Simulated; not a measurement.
# Scatterers in a linear Tc chain

Wanted: T(E), conductance and thermopower of the chain with each of a few defects.

Calculated with an electronic-structure code; DFT PBE, plane waves, PAW; relaxation of a chain's period, in the first sound run; inputs show where later runs differ.

### 1. Starting point

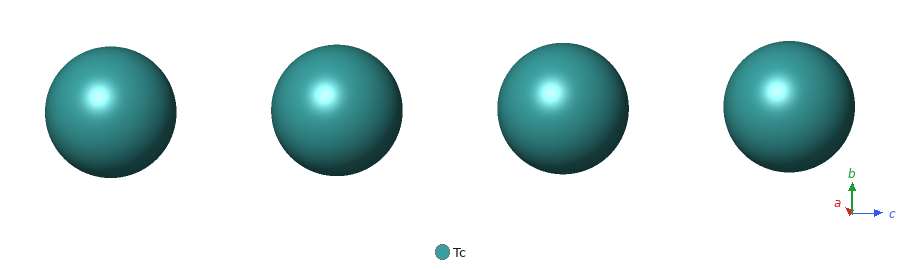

The starting structure, seen from the side, with the c axis across the page (technetium teal). 1×1×3 cells are drawn. Some periodic images of atoms are drawn too.

The cell holds 1 atom: 1 Tc. Its edges and angles: a = 7.500 Å, b = 7.500 Å, c = 2.734 Å, α = 90.0°, β = 90.0°, γ = 90.0°. Vacuum lies along a and b. The structure's axis is c.

### 2. Relaxing the period

Band widths follow the bond lengths, so the chain is relaxed first. The atoms and the third cell vector are free; the box across stays fixed as vacuum. Moments are seeded so that a magnetic state can form if it lies lower. A Fermi-Dirac smearing is set since the result may be a metal. The pressure printed is a third of the stress's trace over the whole box, vacuum included; only the stress along the axis is relaxed.

File input.yaml:

```yaml
crystal:
  lattice:
    - [7.5, 0.0, 0.0]
    - [0.0, 7.5, 0.0]
    - [0.0, 0.0, 2.7342]
  atoms:
    - { symbol: Tc, position: [0.5, 0.5, 0.0], spin: 2.0 }
magnetization:
  spin_polarized: true
kpoints:
  mp_grid: { grid: [1, 1, 30] }
scf:
  occupations: { method: fermi_dirac, width: 0.05 }
hamiltonian:
  xc: pbe
relax:
  cell: { fix: [a, b, alpha, beta, gamma] }
  max_steps: 60
```

Launch:

```console
dft run input.yaml --threads 4 --pin off --max-ram 8192MiB --backend cpu --events-out ev --progress --plain --runs-dir out
```

Numbers of over 12 decimals in the logs are rounded to 6 here.

Log:

```text
Engine: dft, aarch64-unknown-linux-gnu
Pseudopotentials: kind: paw
Pseudopotential: Tc, paw, valence charge 15, recommended cutoff 500 eV (normal), Tc.paw
Functional definition: PBE
  parameter kappa = 0.804
  parameter beta = 0.066725
  exchange = pbe_x(kappa = kappa, mu = beta*pi^2/3)
  correlation = pbe_c(beta = beta)
Crystal: 1 atoms, lattice volume = 153.799 Å³
Basis set: ecut = 500 eV, 3865 PW (Γ), exchange–correlation on 120×120×40 points (8 copies of the dense FFT grid, shifted against one another)
Bands: 13, of which v1, the nominal top of the filled ones, is band 8 counted from 1 (7 counted from 0)
Symmetry: 16 space group operations
Space group: P4/mmm (ITA 123), of the structure as read, at distance tolerance 5.4e-5 Å
Magnetic group: BNS 123.339 (UNI 999), of the structure as read, at distance tolerance 5.4e-5 Å
k-points: 16 of 30
Non-local potential: Tc, projectors of the file, l = 0: 3, l = 1: 3, l = 2: 2, l = 3: 2
PAW form: soft (Blöchl's): semilocal exchange-correlation on the pseudo side does not see the compensation charge
PAW one-centre angular grid: Tc, 590 points (default); XC on 64 Gauss nodes
Initial density: superposition of atomic densities (neutral atoms: chi_scale 0, normalization atom)
Starting moments: Σ|m| = 2 μB on 1 of 1 site
Initial wavefunctions: pseudopotential atomic-orbital guess
Functional: x = pbe(κ = 0.804, μ = 0.219515), c = pbe(β = 0.066725)
SCF iter   1: F=—  HF=-5392.503213 eV  |F-HF|=—  |Δ(HF+E_count)|=         —  Δρ=1.87e-2 (↑1.80e-2 ↓1.87e-2)  dr2=1.32e0  dr2_m=3.32e-1  M=2.543 μB ∫|m|=2.543 μB  β_m=0.30  ethr=3.10e-3  ⟨swp⟩=5.4  Hψ=2221  notcnv=0
Mixer restart at iter 1: flushing history
preconditioner: auto → LDOS  [metal: Δε(μ)=0.048 eV  Ē_g=4.677 eV  σ=0.050 eV  W_gap=0.23  n_scr=12 (ndim 8)  ℏωp=7.9 eV  f_vac=0.616  D(μ)=4.49/eV (n_scr^D=20)]
spin=Collinear: LDOS preconditioning applied to the charge; magnetization (m = ρ↑ − ρ↓) channel mixes plain (no charge-response kernel on spin).
SCF iter   2: F=—  HF=-5392.638199 eV  |F-HF|=—  |Δ(HF+E_count)|=   1.35e-1  Δρ=1.34e-2 (↑1.32e-2 ↓1.34e-2)  dr2=6.84e-1  dr2_m=1.81e-1  M=2.677 μB ∫|m|=2.677 μB  β_m=0.65  ethr=3.10e-3  ⟨swp⟩=2.2  Hψ=845  notcnv=0  defer=2
SCF iter   3: F=—  HF=-5392.862804 eV  |F-HF|=—  |Δ(HF+E_count)|=   2.25e-1  Δρ=5.85e-3 (↑5.85e-3 ↓5.17e-3)  dr2=5.83e-2  dr2_m=3.42e-2  M=3.222 μB ∫|m|=3.222 μB  β_m=0.82  ethr=3.10e-3  ⟨swp⟩=3.1  Hψ=814  notcnv=0  defer=2
SCF iter   4: F=—  HF=-5392.981333 eV  |F-HF|=—  |Δ(HF+E_count)|=         —  Δρ=4.99e-3 (↑4.99e-3 ↓4.05e-3)  dr2=1.52e-2  dr2_m=2.53e-2  M=3.696 μB ∫|m|=3.696 μB  β_m=0.82  ethr=3.88e-4  ⟨swp⟩=3.2  Hψ=1046  notcnv=0  defer=4
Mixer restart at iter 4: flushing history
SCF iter   5: F=—  HF=-5392.981420 eV  |F-HF|=—  |Δ(HF+E_count)|=   8.69e-5  Δρ=1.87e-3 (↑1.87e-3 ↓1.24e-3)  dr2=2.52e-3  dr2_m=3.16e-3  M=3.744 μB ∫|m|=3.744 μB  β_m=0.91  ethr=1.02e-4  ⟨swp⟩=2.1  Hψ=765  notcnv=0  defer=5
SCF iter   6: F=—  HF=-5392.981896 eV  |F-HF|=—  |Δ(HF+E_count)|=   4.76e-4  Δρ=5.56e-4 (↑5.56e-4 ↓2.54e-4)  dr2=6.67e-4  dr2_m=1.64e-4  M=3.787 μB ∫|m|=3.787 μB  β_m=0.91  ethr=1.68e-5  ⟨swp⟩=2.5  Hψ=721  notcnv=0  defer=5
SCF iter   7: F=—  HF=-5392.981859 eV  |F-HF|=—  |Δ(HF+E_count)|=   3.69e-5  Δρ=1.41e-4 (↑1.41e-4 ↓1.24e-4)  dr2=2.55e-5  dr2_m=1.62e-5  M=3.790 μB ∫|m|=3.790 μB  β_m=0.95  ethr=4.45e-6  ⟨swp⟩=2.6  Hψ=770  notcnv=0  defer=5
SCF iter   8: F=—  HF=-5392.981872 eV  |F-HF|=—  |Δ(HF+E_count)|=   1.33e-5  Δρ=3.01e-5 (↑2.63e-5 ↓3.01e-5)  dr2=3.32e-6  dr2_m=9.36e-8  M=3.790 μB ∫|m|=3.790 μB  β_m=0.96  ethr=1.70e-7  ⟨swp⟩=2.5  Hψ=771  notcnv=0  defer=5
SCF iter   9: F=—  HF=-5392.981874 eV  |F-HF|=—  |Δ(HF+E_count)|=   1.68e-6  Δρ=4.33e-6 (↑4.33e-6 ↓4.16e-6)  dr2=9.05e-8  dr2_m=1.93e-9  M=3.790 μB ∫|m|=3.790 μB  β_m=0.98  ethr=2.21e-8  ⟨swp⟩=2.2  Hψ=666  notcnv=0  defer=5
SCF iter  10: F=-5392.981874 eV  HF=-5392.981874 eV  |F-HF|=5.59e-9  |Δ(HF+E_count)|=   7.83e-8  Δρ=8.30e-7 (↑8.30e-7 ↓7.34e-7)  dr2=1.02e-9  dr2_m=3.45e-10  M=3.790 μB ∫|m|=3.790 μB  ethr=6.04e-10  ⟨swp⟩=2.2  Hψ=1354  notcnv=0
SCF 1 converged in 10 iterations: F = -5392.981874 eV  dr2 = 1.02e-9
  greatest PAW one-centre occupation: 0.989 electrons in one spin orbital (limit 2), on the Tc atom at site 0 (counted from 0), in its partial waves of l = 0
relax step   1: F+E_penalty+E_count = -5392.98187421 eV  Δ(F+E_penalty+E_count) = +0.000e0 eV  max|allowed force component| = 0.000e0 eV/Å  Δτ_max = 0.0000 Å  P = -1.375 GPa  Ω = 153.799 Å³  fix = [a, b, alpha, beta, gamma]  reactions: a -0.162, b -0.162 GPa  (10 SCF iters, dr2 threshold 1.00e-7 eV, accepted)
Crystal: 1 atoms, lattice volume = 146.301 Å³
Basis set: ecut = 500 eV, 3745 PW (Γ), exchange–correlation on 120×120×40 points (8 copies of the dense FFT grid, shifted against one another)
Initial density: handed on by an earlier stage of this run
Starting moments: Σ|m| = 2 μB on 1 of 1 site; this step starts from the density that it was given
Initial wavefunctions: those handed on with the density
iter 1 solved again at ethr=9.85e-5 eV; its pass at ethr=3.10e-3 eV (dr2=1.48e-2 eV) is discarded
SCF iter   1: F=—  HF=-5393.183452 eV  |F-HF|=—  |Δ(HF+E_count)|=         —  Δρ=6.93e-3 (↑6.93e-3 ↓4.85e-3)  dr2=1.56e-2  dr2_m=4.16e-2  M=3.401 μB ∫|m|=3.401 μB  β_m=0.30  ethr=9.85e-5  ⟨swp⟩=1.0  Hψ=2904  notcnv=0
preconditioner: auto → LDOS  [metal: Δε(μ)=0.011 eV  Ē_g=5.028 eV  σ=0.050 eV  W_gap=0.05  n_scr=12 (ndim 8)  ℏωp=8.1 eV  f_vac=0.658  D(μ)=2.48/eV (n_scr^D=12)]
spin=Collinear: LDOS preconditioning applied to the charge; magnetization (m = ρ↑ − ρ↓) channel mixes plain (no charge-response kernel on spin).
SCF iter   2: F=—  HF=-5393.175071 eV  |F-HF|=—  |Δ(HF+E_count)|=   8.38e-3  Δρ=4.94e-3 (↑4.94e-3 ↓3.61e-3)  dr2=6.89e-3  dr2_m=2.21e-2  M=3.386 μB ∫|m|=3.386 μB  β_m=0.65  ethr=9.85e-5  ⟨swp⟩=2.1  Hψ=530  notcnv=0
SCF iter   3: F=—  HF=-5393.168501 eV  |F-HF|=—  |Δ(HF+E_count)|=   6.57e-3  Δρ=6.81e-4 (↑6.81e-4 ↓5.22e-4)  dr2=1.74e-4  dr2_m=4.15e-4  M=3.321 μB ∫|m|=3.322 μB  β_m=0.76  ethr=4.59e-5  ⟨swp⟩=2.5  Hψ=811  notcnv=0
SCF iter   4: F=—  HF=-5393.168884 eV  |F-HF|=—  |Δ(HF+E_count)|=   3.82e-4  Δρ=1.62e-4 (↑1.62e-4 ↓1.30e-4)  dr2=2.03e-5  dr2_m=2.11e-5  M=3.300 μB ∫|m|=3.300 μB  β_m=0.88  ethr=1.16e-6  ⟨swp⟩=2.8  Hψ=818  notcnv=0
SCF iter   5: F=—  HF=-5393.168969 eV  |F-HF|=—  |Δ(HF+E_count)|=   8.49e-5  Δρ=4.19e-5 (↑4.19e-5 ↓2.56e-5)  dr2=3.10e-6  dr2_m=1.35e-6  M=3.287 μB ∫|m|=3.287 μB  β_m=0.94  ethr=1.35e-7  ⟨swp⟩=2.4  Hψ=749  notcnv=0
[...]
relax step   5: F+E_penalty+E_count = -5393.75779309 eV  Δ(F+E_penalty+E_count) = -1.870e-1 eV  max|allowed force component| = 0.000e0 eV/Å  Δτ_max = 0.0000 Å  P = -0.800 GPa  Ω = 123.808 Å³  energy of the carried Pulay correction = +2.620e-4 eV  fix = [a, b, alpha, beta, gamma]  reactions: a -0.237, b -0.237 GPa  (12 SCF iters, dr2 threshold 1.00e-7 eV, accepted)
[...]
relax step   6: F+E_penalty+E_count = -5393.64257566 eV  Δ(F+E_penalty+E_count) = +1.152e-1 eV  max|allowed force component| = 0.000e0 eV/Å  Δτ_max = 0.0000 Å  P = +2.434 GPa  Ω = 116.450 Å³  energy of the carried Pulay correction = +3.301e-4 eV  fix = [a, b, alpha, beta, gamma]  (8 SCF iters, dr2 threshold 1.00e-7 eV, rejected (line search))
[...]
relax step   7: F+E_penalty+E_count = -5393.76848674 eV  Δ(F+E_penalty+E_count) = -1.069e-2 eV  max|allowed force component| = 0.000e0 eV/Å  Δτ_max = 0.0000 Å  P = -0.287 GPa  Ω = 122.347 Å³  energy of the carried Pulay correction = +2.753e-4 eV  fix = [a, b, alpha, beta, gamma]  reactions: a -0.239, b -0.239 GPa  (10 SCF iters, accepted)
[...]
relax step   8: F+E_penalty+E_count = -5393.76889712 eV  Δ(F+E_penalty+E_count) = -4.104e-4 eV  max|allowed force component| = 0.000e0 eV/Å  Δτ_max = 0.0000 Å  P = -0.150 GPa  Ω = 121.983 Å³  energy of the carried Pulay correction = +2.787e-4 eV  fix = [a, b, alpha, beta, gamma]  reactions: a -0.239, b -0.239 GPa  (7 SCF iters, dr2 threshold 1.00e-7 eV, accepted)
Basis set: ecut = 500 eV, 3055 PW (Γ), exchange–correlation on 120×120×32 points (8 copies of the dense FFT grid, shifted against one another)
Initial wavefunctions: pseudopotential atomic-orbital guess (no wavefunctions were taken with the density)
iter 1 solved again at ethr=1.52e-7 eV; its pass at ethr=3.10e-3 eV (dr2=2.29e-5 eV) is discarded
SCF iter   1: F=—  HF=-5393.768488 eV  |F-HF|=—  |Δ(HF+E_count)|=         —  Δρ=5.55e-5 (↑5.54e-5 ↓5.55e-5)  dr2=3.67e-6  dr2_m=1.28e-11  M=0.000 μB ∫|m|=0.000 μB  β_m=0.65  ethr=1.52e-7  ⟨swp⟩=3.6  Hψ=3640  notcnv=0
preconditioner: auto → Resta (q_TF=auto, 1.924 Å⁻¹)  ε∞=2.9  [insulator: Δε(μ)=0.217 eV  Ē_g=6.377 eV  σ=0.050 eV  W_gap=0.73  n_scr=20 (ndim 8)  ℏωp=8.9 eV  f_vac=0.660  D(μ)=1.50/eV (n_scr^D=8)  ε∞_Penn≈2.9  vacuum switching on, ρ_ref=2.9e-3 e/Å³]
spin=Collinear: Resta preconditioning applied to the charge; magnetization (m = ρ↑ − ρ↓) channel mixes plain (no charge-response kernel on spin).
SCF iter   2: F=—  HF=-5393.768491 eV  |F-HF|=—  |Δ(HF+E_count)|=   2.98e-6  Δρ=2.11e-5 (↑2.11e-5 ↓2.10e-5)  dr2=5.03e-7  dr2_m=6.50e-12  M=0.000 μB ∫|m|=0.000 μB  β_m=0.45  ethr=2.44e-8  ⟨swp⟩=2.9  Hψ=664  notcnv=0
SCF iter   3: F=—  HF=-5393.768493 eV  |F-HF|=—  |Δ(HF+E_count)|=   2.25e-6  Δρ=1.43e-5 (↑1.43e-5 ↓1.43e-5)  dr2=1.94e-7  dr2_m=4.51e-12  M=0.000 μB ∫|m|=0.000 μB  β_m=0.72  ethr=3.36e-9  ⟨swp⟩=2.4  Hψ=572  notcnv=0
SCF iter   4: F=—  HF=-5393.768496 eV  |F-HF|=—  |Δ(HF+E_count)|=   2.50e-6  Δρ=3.99e-6 (↑3.99e-6 ↓3.95e-6)  dr2=9.53e-8  dr2_m=1.15e-12  M=0.000 μB ∫|m|=0.000 μB  β_m=0.86  ethr=1.29e-9  ⟨swp⟩=2.7  Hψ=649  notcnv=0
SCF iter   5: F=—  HF=-5393.768496 eV  |F-HF|=—  |Δ(HF+E_count)|=   3.08e-7  Δρ=7.29e-7 (↑7.22e-7 ↓7.29e-7)  dr2=2.77e-9  dr2_m=1.71e-13  M=0.000 μB ∫|m|=0.000 μB  β_m=0.93  ethr=6.36e-10  ⟨swp⟩=2.1  Hψ=632  notcnv=0
SCF iter   6: F=—  HF=-5393.768496 eV  |F-HF|=—  |Δ(HF+E_count)|=   1.21e-8  Δρ=1.03e-7 (↑9.95e-8 ↓1.03e-7)  dr2=5.34e-11  dr2_m=1.70e-14  M=0.000 μB ∫|m|=0.000 μB  β_m=0.97  ethr=1.85e-11  ⟨swp⟩=2.0  Hψ=614  notcnv=0
SCF iter   7: F=—  HF=-5393.768496 eV  |F-HF|=—  |Δ(HF+E_count)|=   1.20e-7  Δρ=6.36e-8 (↑6.36e-8 ↓6.36e-8)  dr2=8.00e-12  dr2_m=1.64e-15  M=0.000 μB ∫|m|=0.000 μB  β_m=0.89  ethr=1.00e-12  ⟨swp⟩=2.6  Hψ=662  notcnv=0
SCF iter   8: F=—  HF=-5393.768496 eV  |F-HF|=—  |Δ(HF+E_count)|=  5.46e-12  Δρ=2.55e-8 (↑2.55e-8 ↓2.50e-8)  dr2=1.35e-12  dr2_m=6.13e-16  M=0.000 μB ∫|m|=0.000 μB  β_m=0.95  ethr=1.00e-12  ⟨swp⟩=1.0  Hψ=416  notcnv=0
SCF iter   9: F=-5393.768496 eV  HF=-5393.768496 eV  |F-HF|=9.09e-13  |Δ(HF+E_count)|=  1.18e-11  Δρ=6.07e-9 (↑6.07e-9 ↓5.91e-9)  dr2=2.61e-13  dr2_m=2.53e-17  M=0.000 μB ∫|m|=0.000 μB  ethr=1.00e-12  ⟨swp⟩=4.1  Hψ=1558  notcnv=0
the starting moments were not kept: the SCF closed with an absolute magnetisation of 1.1e-8 μB, where they sum to 2 μB in size (1 site). That is at most 0.1 of that sum. Measured as dr2_m measures the in/out step, that magnetisation stands 5.3e-17 eV from none, at or under the dr2_threshold of 1.0e-11 eV: it is no larger than a step whose dr2_m would equal this threshold.
SCF 9 converged in 9 iterations: F = -5393.768496 eV  dr2 = 2.61e-13
relax step   9: F+E_penalty+E_count = -5393.76849589 eV  Δ(F+E_penalty+E_count) = +4.012e-4 eV  max|allowed force component| = 0.000e0 eV/Å  Δτ_max = 0.0000 Å  P = -0.149 GPa  Ω = 121.983 Å³  fix = [a, b, alpha, beta, gamma]  reactions: a -0.238, b -0.238 GPa  stress off target by 3.04e-2 GPa on what of the cell is left free  SCF on the basis re-selected at this cell (its energy is not comparable with the rows above)  (9 SCF iters)
basis re-selected at this cell: Δ(F+E_penalty+E_count) = +4.012e-4 eV, ΔP = +0.001 GPa vs the last step (what re-selecting the basis moved, of the pressure what is left beyond the Pulay correction that the steps carried, after the strain that the cell walked since its last selection, with what the two solves' SCF thresholds leave and, on support functions, any second-order correction that the steps lacked; it is no measure of the basis error at this ecutwfc). The dense FFT grid was sized anew with the basis: this SCF ran on 60×60×16 points, the steps before it on 60×60×20, so part of this shift can come from that change (see relax.cell in the input reference). [rest of the remark cut]
SCF converged after 9 iterations
Magnetization: 0.0000 μB (7.5000 up, 7.5000 down)
Absolute magnetization: 0.0000 μB (∫|ρ↑−ρ↓|, with the PAW one-centre terms)
Spin contamination: 0.0000 ħ² per cell (⟨S²⟩ above its minimum at these occupations)
Per-site moments (μB) at R_I (Å): [(7.041380372937136e-9, 0.894539)]
Free energy (F): -5393.768496 eV
Harris-Foulkes:  -5393.768496 eV  (|F-HF|=9.09e-13)
Internal energy: -5393.755584 eV  (E = F + TS)
E sigma→0 (E₀):  -5393.762040 eV
Entropy (-TS):   -0.012912 eV (-12.912 meV/atom)
Fermi energy:    -1.607522 eV
--- Per-component energies (eV) ---
  E_band       = -403.009602
  E_kinetic    = 627.336417
  E_local      = -4125.081463  (includes V_loc(G=0)·N_el)
  E_nonlocal   = 286.942948
  E_hartree    = 1609.370681
  E_xc         = -236.427212
  E_vxc        = -290.621785  (∫ρ·V_xc dr)
  E_paw        = -3278.554655  (= ΣΔE_a)
  E_vpaw       = -120.327090  (= ΣTr[D̂ρ^β])
  E_aug_tail   = -0.000029  (compensation charges beyond the density's cutoff)
  E_ewald      = -277.342272
  E_smearing   = -0.012912  (= −TS)
  E_closure    = 0.000000  (closes the sum)
  Σ components = -5393.768496   (vs F -5393.768496, Δ=0.00e0)
--- Forces (eV/Å), atoms counted from 1 ---
  atom   1  Tc     0.00000000    -0.00000000     0.00000000
  max |Σ_I F_I| component: 6.31e-29 eV/Å
--- Stress (GPa, compression-positive) ---
       -0.238345       0.000000       0.000000
        0.000000      -0.238345       0.000000
        0.000000       0.000000       0.030437
  P = ⅓ Tr σ = -0.1488 GPa (-1.488 kbar)
--- Relaxed structure (8 steps of the walk, 7 accepted, 1 SCFs on fresh bases) ---
  F+E_penalty+E_count = -5393.76849589 eV   max|allowed force component| = 0.000e0 eV/Å   (the final SCF, on the basis selected at the relaxed cell)
  cell:  # Å, volume = 121.9826 Å³
    - [7.5, 0.0, 0.0]
    - [0.0, 7.5, 0.0]
    - [0.0, 0.0, 2.168580]
  atoms:
    - { symbol: Tc, position: [0.5, 0.5, 0.0] }
```

Wall time 12 s (4 threads of Arm Neoverse V2, shared host); peak memory 0.46 GiB; 44 s of CPU time.

Relaxation path:

```tsv
step	energy less that of the first step (eV)	largest force component (eV/Å)	pressure (GPa)	volume (Å³)
1	0.0000	0.0000	-1.38	153.80
2	-0.1871	0.0000	-1.55	146.30
3	-0.4016	0.0000	-1.65	138.80
4	-0.5889	0.0000	-1.09	131.31
5	-0.7759	0.0000	-0.80	123.81
6	-0.6607	0.0000	2.43	116.45
7	-0.7866	0.0000	-0.29	122.35
8	-0.7870	0.0000	-0.15	121.98
9*	-0.7866	0.0000	-0.15	121.98
```

Relaxation steps marked * repeat the geometry before them on a plane-wave basis chosen anew for their cell, so energy and pressure can jump there. Relaxation step 6 was tried and not accepted.

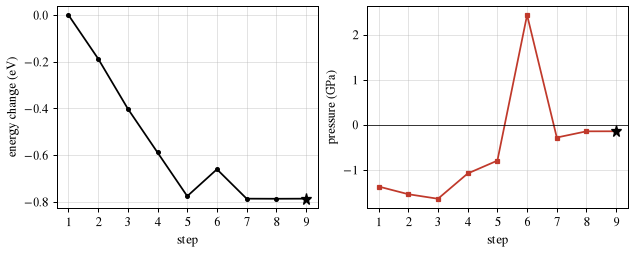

Energy and pressure along the relaxation. Stars mark steps on a basis chosen anew.

```tsv
cell as run	before	after	change
c (Å)	2.734	2.169	-20.7 %
```

Final coordinates:

```xyz
1
Lattice="7.5000 0.0000 0.0000 0.0000 7.5000 0.0000 0.0000 0.0000 2.1686" Properties=species:S:1:pos:R:3
Tc    3.7500    3.7500    0.0000
```

This step gave:

```
energy at zero smearing    : -5393.7620 eV
cell length along the wire : 2.169 Å
```

The cell's length comes to 2.169 Å with no moment. That is -21 % against the start, more than a small adjustment.

The cell shrank by 20.7 % in its periodic edges.

(Continued in part 2 of 4.)

[Logs are printed without paths, hosts, clocks, repeated set-up lines and the standing remarks that a program may print on its own settings, such as how far it seeks lower states.]

[Hosts, paths, dates, database ids (printed as entryN), source tags and the programs' standing remarks are cut or masked in the printed files.]
